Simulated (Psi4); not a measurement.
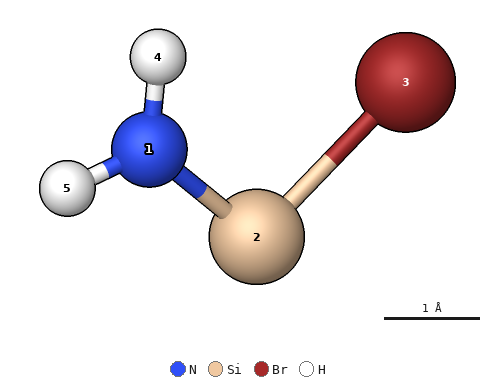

Figure 1. The structure (ball-and-stick view, seen at a tilt; atoms are numbered from 1 in the order of the input).

# Property calculation, with input and output: SiNH$_{2}$Br

- system: SiNH$_{2}$Br, SMILES N[Si]Br
- method: PBE0/def2-TZVPP, RKS, dispersion D4 (Psi4 1.11)

The geometry was optimised with PBE0/def2-TZVP.

## Input (calc.dat)
```
memory 3300 MB

molecule {
  0 1
  N
  Si 1 r2
  Br 2 r3 1 a3
  H 1 r4 2 a4 3 d4
  H 1 r5 4 a5 2 d5

  r2 = 1.700153
  r3 = 2.280446
  a3 = 98.17032
  r4 = 1.009519
  a4 = 126.12303
  d4 = 0.00049
  r5 = 1.00933
  a5 = 112.98602
  d5 = -179.99914
  units angstrom
  symmetry c1
}

set {
  basis def2-TZVPP
  scf_type df
  dft_radial_points 99
  dft_spherical_points 590
}

e_tot, wfn = energy("pbe0-d4", return_wfn=True)
oeprop(wfn, "DIPOLE", "MULLIKEN_CHARGES", "LOWDIN_CHARGES", "WIBERG_LOWDIN_INDICES", title="PBE0-D4")
print_variables()
```

Launch command:
```bash
psi4 -n 2 calc.dat calc.out
```

## What the program printed
```
Psi4 1.11 release

   => Loading Basis Set <=

    Name: DEF2-TZVPP
    Role: ORBITAL
    Keyword: BASIS

   => PBE0-D4(BJ,EEQ)ATM: Empirical Dispersion <=

        a1 =       0.400856
        a2 =       5.029288
       alp =      16.000000
        s6 =       1.000000
        s8 =       1.200655
        s9 =       1.000000
        ga =       3.000000
        gc =       2.000000
        wf =       6.000000

         ---------------------------------------------------------
                                   SCF
                              RKS Reference
                        2 Threads,   3147 MiB Core
         ---------------------------------------------------------

  ==> Geometry <==

    Molecular point group: c1
    Full point group: C1

    Geometry (in Angstrom), charge = 0, multiplicity = 1:

       Center              X                  Y                   Z               Mass
    ------------   -----------------  -----------------  -----------------  -----------------
         N            0.000000110801     1.448909224147    -1.677537093616    14.003074004430
         SI           0.000000110801     1.448909224147     0.022615906384    27.976926534650
         BR           0.000000110801    -0.808390207568     0.346704219192    78.918337600000
         H           -0.000006862951     0.633467231895    -2.272669825522     1.007825032230
         H           -0.000006428740     2.315061736486    -2.195732881157     1.007825032230

  Running in c1 symmetry.

  Rotational constants: A =      0.62927  B =      0.09487  C =      0.08244 [cm^-1]
  Rotational constants: A =  18865.10173  B =   2844.14219  C =   2471.52927 [MHz]
  Nuclear repulsion =  211.566633788950440

  Charge       = 0
  Multiplicity = 1
  Electrons    = 58
  Nalpha       = 29
  Nbeta        = 29

  ==> Algorithm <==

  SCF Algorithm Type is DF.
  DIIS enabled.
  MOM disabled.
  Fractional occupation disabled.
  Guess Type is SAD.
  Energy threshold   = 1.00e-06
  Density threshold  = 1.00e-06
  Integral threshold = 1.00e-12

  ==> Primary Basis <==

  Basis Set: DEF2-TZVPP
    Blend: DEF2-TZVPP
    Number of shells: 53
    Number of basis functions: 149
    Number of Cartesian functions: 169
    Spherical Harmonics?: true
    Max angular momentum: 3

  ==> DFT Potential <==

   => LibXC <=

    Version 7.1.2

   => Composite Functional: PBE0-D4BJEEQATM <=

    PBE0-d4bjeeqatm Hyb-GGA Exchange-Correlation Functional

    Deriv               =              1
    GGA                 =           TRUE
    Meta                =          FALSE

    Exchange Hybrid     =           TRUE
    MP2 Hybrid          =          FALSE

   => Exchange Functionals <=

    0.7500   Perdew, Burke & Ernzerhof

   => Exact (HF) Exchange <=

    0.2500               HF

   => Correlation Functionals <=

    1.0000   Perdew, Burke & Ernzerhof

   => LibXC Density Thresholds  <==

    XC_HYB_GGA_XC_PBEH:  1.00E-15

   => Molecular Quadrature <=

    Radial Scheme          =       TREUTLER
    Pruning Scheme         =           NONE
    Nuclear Scheme         =       TREUTLER

    Blocking Scheme        =         OCTREE
    BS radius alpha        =              1
    Pruning alpha          =              1
    Radial Points          =             99
    Spherical Points       =            590
    Total Points           =         276701
    Total Blocks           =           2075
    Max Points             =            256
    Max Functions          =            147
    Weights Tolerance      =       1.00E-15

   => Loading Basis Set <=

    Name: (DEF2-TZVPP AUX)
    Role: JKFIT
    Keyword: DF_BASIS_SCF

  ==> Integral Setup <==

  DFHelper Memory: AOs need 0.088 GiB; user supplied 1.424 GiB.
  SCF_SUBTYPE=INCORE selected. In-core MEM_DF algorithm will be used.
  Using in-core AOs.

  ==> MemDFJK: Density-Fitted J/K Matrices <==

    J tasked:                   Yes
    K tasked:                   Yes
    wK tasked:                   No
    Memory [MiB]:              1458
    Algorithm:                 Core
    Schwarz Cutoff:           1E-12
    Mask sparsity (%):       3.7926
    Fitting Condition:        1E-10

   => Auxiliary Basis Set <=

  Basis Set: (DEF2-TZVPP AUX)
    Blend: DEF2-UNIVERSAL-JKFIT
    Number of shells: 135
    Number of basis functions: 507
    Number of Cartesian functions: 659
    Spherical Harmonics?: true
    Max angular momentum: 5

  Cached 100.0% of DFT collocation blocks in 0.881 [GiB].

  Minimum eigenvalue in the overlap matrix is 1.0570155460E-03.
  Reciprocal condition number of the overlap matrix is 1.6270366373E-04.
    Using symmetric orthogonalization.

  ==> Pre-Iterations <==

  SCF Guess: Superposition of Atomic Densities via on-the-fly atomic UHF (no occupation information).

   -------------------------
    Irrep   Nso     Nmo
   -------------------------
     A        149     149
   -------------------------
    Total     149     149
   -------------------------

  ==> Iterations <==

                           Total Energy        Delta E     RMS |[F,P]|

   @DF-RKS iter SAD: -2917.29657148616161   -2.91730e+03   0.00000e+00
   @DF-RKS iter   1: -2918.63830370587220   -1.34173e+00   1.14382e-02 ADIIS/DIIS
   @DF-RKS iter   2: -2918.08868113903554    5.49623e-01   1.26119e-02 ADIIS/DIIS
   @DF-RKS iter   3: -2919.13216887149156   -1.04349e+00   2.88399e-03 ADIIS/DIIS
   @DF-RKS iter   4: -2919.21166901875040   -7.95001e-02   4.21429e-04 ADIIS/DIIS
   @DF-RKS iter   5: -2919.21259797568200   -9.28957e-04   2.02691e-04 ADIIS/DIIS
   @DF-RKS iter   6: -2919.21306139091985   -4.63415e-04   5.64101e-05 DIIS
   @DF-RKS iter   7: -2919.21310199490699   -4.06040e-05   1.10066e-05 DIIS
   @DF-RKS iter   8: -2919.21310343092273   -1.43602e-06   2.36558e-06 DIIS
   @DF-RKS iter   9: -2919.21310350137901   -7.04563e-08   5.65702e-07 DIIS
  Energy and wave function converged.

  ==> Post-Iterations <==

   Electrons on quadrature grid:
      Ntotal   =   57.9999996436 ; deviation = -3.564e-07

    Orbital Energies [Eh]
    ---------------------

    Doubly Occupied:

       1A   -483.242284     2A    -66.285852     3A    -62.642867
       4A    -56.415102     5A    -56.413834     6A    -56.413392
       7A    -14.397713     8A     -8.762079     9A     -6.568918
      10A     -6.564719    11A     -6.563354    12A     -5.359771
      13A     -3.695145    14A     -3.693306    15A     -3.689137
      16A     -2.655436    17A     -2.654326    18A     -2.653251
      19A     -2.649780    20A     -2.649709    21A     -0.903251
      22A     -0.779401    23A     -0.541187    24A     -0.536619
      25A     -0.394918    26A     -0.341226    27A     -0.311110
      28A     -0.301363    29A     -0.260130

    Virtual:

      30A     -0.061903    31A     -0.001903    32A      0.031126
      33A      0.077607    34A      0.084553    35A      0.161413
      36A      0.174905    37A      0.187470    38A      0.201354
      39A      0.220689    40A      0.222300    41A      0.252413
      42A      0.256743    43A      0.284337    44A      0.295685
      45A      0.297365    46A      0.340475    47A      0.355448
      48A      0.387059    49A      0.417238    50A      0.438635
      51A      0.448764    52A      0.476932    53A      0.488086
      54A      0.513095    55A      0.548753    56A      0.598995
      57A      0.628184    58A      0.636862    59A      0.878820
      60A      0.884552    61A      0.914945    62A      0.927238
      63A      0.943152    64A      0.950984    65A      0.965633
      66A      0.988956    67A      1.002154    68A      1.044601
      69A      1.103496    70A      1.129538    71A      1.171876
      72A      1.172302    73A      1.217810    74A      1.226100
      75A      1.242758    76A      1.263537    77A      1.304611
      78A      1.367584    79A      1.378154    80A      1.418551
      81A      1.422856    82A      1.456859    83A      1.463684
      84A      1.522563    85A      1.543940    86A      1.552129
      87A      1.573775    88A      1.588182    89A      1.599591
      90A      1.606051    91A      1.631627    92A      1.645724
      93A      1.652993    94A      1.688104    95A      1.760841
      96A      1.826830    97A      1.900611    98A      1.943503
      99A      2.186885   100A      2.200675   101A      2.212261
     102A      2.547218   103A      2.597073   104A      2.951904
     105A      2.960244   106A      3.079060   107A      3.124035
     108A      3.286318   109A      3.333471   110A      3.408871
     111A      3.505399   112A      3.628012   113A      3.781351
     114A      3.860039   115A      3.882028   116A      3.908434
     117A      3.942959   118A      4.029666   119A      4.039751
     120A      4.071362   121A      4.093685   122A      4.131692
     123A      4.188426   124A      4.311175   125A      4.362643
     126A      4.372858   127A      4.388447   128A      4.411994
     129A      4.497512   130A      4.575648   131A      4.641392
     132A      4.673365   133A      4.842662   134A      4.852518
     135A      4.968626   136A      5.348334   137A      5.487418
     138A      5.582921   139A      5.672275   140A      5.674373
     141A      6.007756   142A      6.061141   143A      6.313003
     144A      6.424828   145A      6.464311   146A      6.707116
     147A      7.468752   148A     10.887969   149A     32.505234

    Final Occupation by Irrep:
              A
    DOCC [    29 ]
    NA   [    29 ]
    NB   [    29 ]

  @DF-RKS Final Energy: -2919.21310350137901

   => Energetics <=

    Nuclear Repulsion Energy =            211.5666337889504405
    One-Electron Energy =               -4481.7145606497761037
    Two-Electron Energy =                1441.0636067764319250
    DFT Exchange-Correlation Energy =     -90.1252702201060742
    Empirical Dispersion Energy =          -0.0035131968797615
    VV10 Nonlocal Energy =                  0.0000000000000000
    Total Energy =                      -2919.2131035013794644

Computation Completed

Properties will be evaluated at   0.000000,   0.000000,   0.000000 [a0]

Properties computed using the SCF density matrix

 Multipole Moments:

 ------------------------------------------------------------------------------------
     Multipole            Electronic (a.u.)      Nuclear  (a.u.)        Total (a.u.)
 ------------------------------------------------------------------------------------

 L = 1.  Multiply by 2.5417464519 to convert [e a0] to [Debye]
 Dipole X            :          0.0000059           -0.0000134           -0.0000075
 Dipole Y            :         -8.9734241            9.6035228            0.6300987
 Dipole Z            :          6.1602831           -7.1051661           -0.9448830
 Magnitude           :                                                    1.1357061

 ------------------------------------------------------------------------------------

	total time  =          6 seconds =       0.10 minutes

Properties will be evaluated at   0.000000,   0.000000,   0.000000 [a0]

Properties computed using the PBE0-D4 density matrix

 Multipole Moments:

 ------------------------------------------------------------------------------------
     Multipole            Electronic (a.u.)      Nuclear  (a.u.)        Total (a.u.)
 ------------------------------------------------------------------------------------

 L = 1.  Multiply by 2.5417464519 to convert [e a0] to [Debye]
 Dipole X            :          0.0000059           -0.0000134           -0.0000075
 Dipole Y            :         -8.9734241            9.6035228            0.6300987
 Dipole Z            :          6.1602831           -7.1051661           -0.9448830
 Magnitude           :                                                    1.1357061

 ------------------------------------------------------------------------------------
  Mulliken Charges: (a.u.)
   Center  Symbol    Alpha    Beta     Spin     Total
       1     N     3.67717  3.67717  0.00000 -0.35435
       2    SI     6.85560  6.85560  0.00000  0.28880
       3    BR    17.64200 17.64200  0.00000 -0.28400
       4     H     0.41213  0.41213  0.00000  0.17575
       5     H     0.41310  0.41310  0.00000  0.17379

   Total alpha = 29.00000, Total beta = 29.00000, Total charge =  0.00000

  Lowdin Charges: (a.u.)
   Center  Symbol    Alpha    Beta     Spin     Total
       1     N     3.44467  3.44467  0.00000  0.11066
       2    SI     7.03249  7.03249  0.00000 -0.06498
       3    BR    17.46481 17.46481  0.00000  0.07038
       4     H     0.53013  0.53013  0.00000 -0.06026
       5     H     0.52790  0.52790  0.00000 -0.05579

  Total alpha = 29.00000, Total beta = 29.00000, Total charge = -0.00000

  Wiberg Bond Indices using Orthogonal Lowdin Orbitals:

  Irrep: 1 Size: 5 x 5

                 1                   2                   3                   4                   5

    1     0.00000000000000     1.71151170494225     0.11505023725451     1.12066962691547     1.12938588424989
    2     1.71151170494225     0.00000000000000     1.79377505188914     0.19721774539094     0.19190385704761
    3     0.11505023725451     1.79377505188914     0.00000000000000     0.02748030174458     0.02068760262820
    4     1.12066962691547     0.19721774539094     0.02748030174458     0.00000000000000     0.12772157453278
    5     1.12938588424989     0.19190385704761     0.02068760262820     0.12772157453278     0.00000000000000

  Atomic Valences:

 #  #
 Irrep: 1
      1:    4.076617453362113
      2:    3.894408359269937
      3:    1.956993193516429
      4:    1.473089248583760
      5:    1.469698918458472

  Variable Map:
  ----------------------------------------------------------------------------
  "CURRENT ENERGY"                                  =>   -2919.213103501379
  "CURRENT REFERENCE ENERGY"                        =>   -2919.213103501379
  "DD SOLVATION ENERGY"                             =>       0.000000000000
  "DFT FUNCTIONAL TOTAL ENERGY"                     =>   -2919.209590304500
  "DFT TOTAL ENERGY"                                =>   -2919.213103501379
  "DFT VV10 ENERGY"                                 =>       0.000000000000
  "DFT XC ENERGY"                                   =>     -90.125270220106
  "DISPERSION CORRECTION ENERGY"                    =>      -0.003513196880
  "GRID ELECTRONS ALPHA"                            =>      28.999999821784
  "GRID ELECTRONS BETA"                             =>      28.999999821784
  "GRID ELECTRONS TOTAL"                            =>      57.999999643567
  "NUCLEAR REPULSION ENERGY"                        =>     211.566633788950
  "ONE-ELECTRON ENERGY"                             =>   -4481.714560649776
  "PBE0-D4(BJ,EEQ)ATM DISPERSION CORRECTION ENERGY" =>      -0.003513196880
  "PCM POLARIZATION ENERGY"                         =>       0.000000000000
  "PE ENERGY"                                       =>       0.000000000000
  "SCF ITERATION ENERGY"                            =>   -2919.213103501379
  "SCF ITERATIONS"                                  =>       9.000000000000
  "SCF TOTAL ENERGY"                                =>   -2919.213103501379
  "TWO-ELECTRON ENERGY"                             =>    1441.063606776432
  "XC GRID RADIAL POINTS"                           =>      99.000000000000
  "XC GRID SPHERICAL POINTS"                        =>     590.000000000000
  "XC GRID TOTAL POINTS"                            =>  276701.000000000000

  Array Variable Map:
  ----------------------------------------------------------------------------
  "CURRENT DIPOLE"                                  =>      -0.000007500139 ... -0.944883022063 1 by 3
  "PBE0-D4 DIPOLE"                                  =>      -0.000007500139 ... -0.944883022063 1 by 3
  "SCF DIPOLE"                                      =>      -0.000007500139 ... -0.944883022063 1 by 3
  "SCF TOTAL ENERGIES"                              =>   -2917.296571486162 ... -2919.213103501379 1 by 10

    Psi4 run time: 0:00:06.26
```

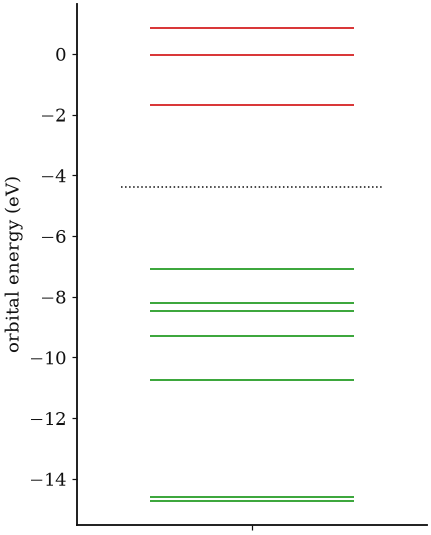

Figure 2. Orbital energies near the frontier; the dotted line parts filled from empty levels, and levels within 0.02 eV of each other stand side by side. Highest filled −7.08 eV, lowest empty −1.68 eV, 5.40 eV apart.

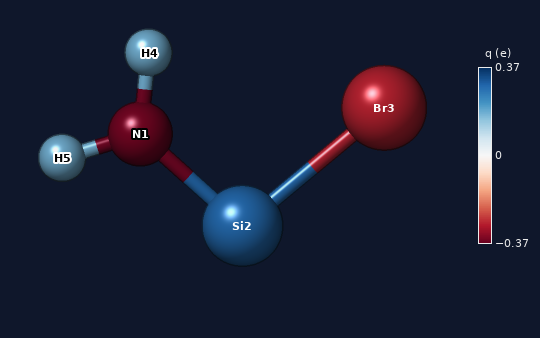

Figure 3. Mulliken charges, as the colour of each atom (ball-and-stick view, seen on its broad side; atoms are numbered from 1 in the order of the input). By element: N −0.35, Si +0.29, Br −0.28 and H +0.17 to +0.18 e.

## Key numbers

| quantity | value |
| --- | --- |
| outcome | converged |
| total energy | −2919.213104 hartree |
| dispersion energy | −0.003513 hartree |
| basis functions | 149 |
| HOMO | −7.08 eV |
| LUMO | −1.68 eV |
| dipole moment | 2.89 D |
| hardware | 2 threads of Intel Xeon (Granite Rapids), 64 GiB of memory available, shared host |
| wall time | 7.5 s (CPU time 19 s) |
| peak memory | 1.3 GiB |
